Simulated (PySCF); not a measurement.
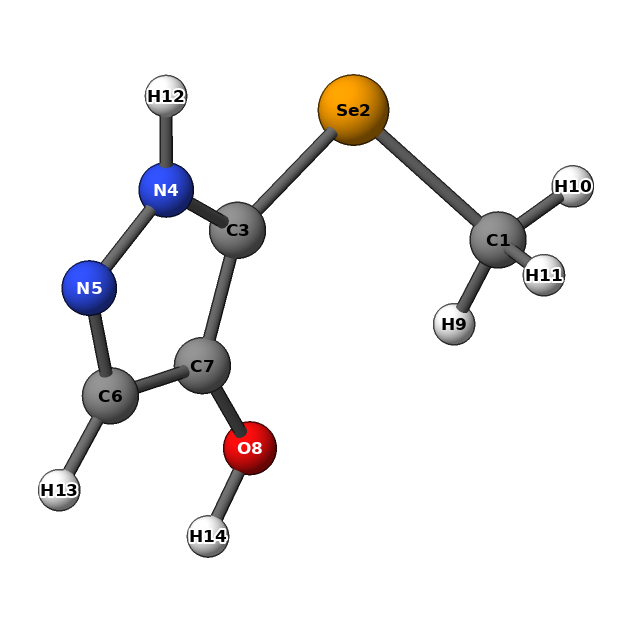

The questions are on IAO charges. Computed geometry: GFN2-xTB optimisation. No frequency run is at hand to confirm it as a minimum. Method: PBE0/pcSseg-1, gas phase (PySCF 2.14.0).

Which atom carries the highest charge (most positive or least negative)?

H14 (0.37 e).

And the lowest?

C1 (−0.53 e).

List the IAO charges.

```tsv
atom	value (e)
C1	−0.53
Se2	0.20
C3	−0.15
N4	−0.11
N5	−0.24
C6	−0.13
C7	0.11
O8	−0.48
H9	0.18
H10	0.16
H11	0.16
H12	0.30
H13	0.16
H14	0.37
```

The geometry is semi-empirical. Around Se such bond lengths and angles can be off by a tenth of an ångström or more and by several degrees, and values that hang on the shape move with them.

The PBE0/pcSseg-1 NMR shielding run behind this (14 atoms in its input) needed 42 s on one thread (processor not recorded).
